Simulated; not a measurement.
# STM images of Ag(531)

Constant-current images of Ag(531), simulated with PBE, 12 × 12 k-points in the plane, at a sample bias of −2 V and +2 V. Heights count from the topmost atom.

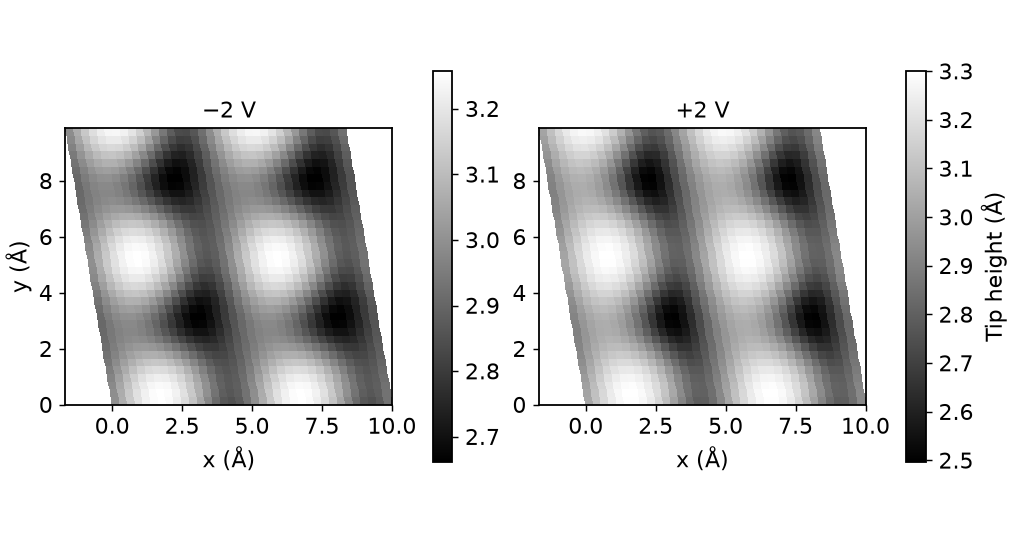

At −2 V, where electrons tunnel out of filled states of the sample, the tip stands highest over an Ag atom of the outermost layer, and its height varies by 0.60 Å. At +2 V, where electrons tunnel into empty states of the sample, the tip stands highest over an Ag atom of the outermost layer, and its height varies by 0.81 Å. Both polarities show the maximum at the same kind of site. The images rest on the density of states at the tip's centre (Tersoff–Hamann), without a real tip's shape or forces.

The run (SCF and DOS, PBE, Ag, 11 atoms, k-mesh 12×12×1, cutoff 420 eV) took 2.1 min on 4 threads of Intel Xeon Platinum 8559C (Emerald Rapids), shared host.
